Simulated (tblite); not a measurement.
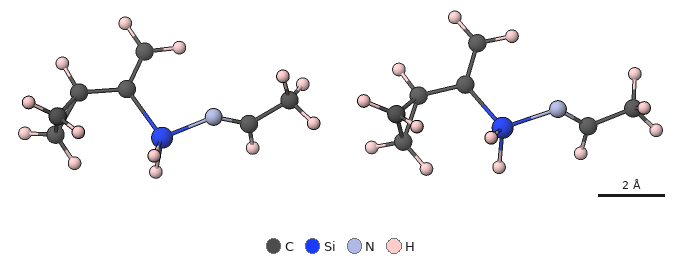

Two geometries of C₇H₁₃NSi, drawn at one scale. One is the start of a relaxation, the other its converged end. The picture is a ball-and-stick view, seen at a tilt.

Level of theory: tblite, GFN2-xTB geometry optimisation, gas phase. 

### Which geometry has the lower energy?

The left one is the relaxed one. The atom that moves furthest after the best rigid fit is an H atom (1.18 Å). Largest moves by element: H 1.18 Å, C 0.44 Å, Si 0.35 Å, N 0.30 Å. Some distances before and after: N–Si 1.799 → 1.717 Å, C–Si 1.826 → 1.890 Å, C–H 1.132 → 1.086 Å, C–C 1.530 → 1.492 Å. Among the angles between lasting bonds that change: Si–N–C 121.7° → 134.3°, C–Si–H 105.3° → 113.6°, C–C–C 113.4° → 121.3°. Groups turn about C–C by about 55°. Over 151 geometry steps the energy falls by 17.4 kcal/mol.

Time and hardware: the GFN2-xTB geometry optimisation behind this (22 atoms in its input) took 2.4 s (wall time) on one thread of Arm Neoverse N1, with a peak memory of 0.18 GiB. The host was shared, so the time is rough.
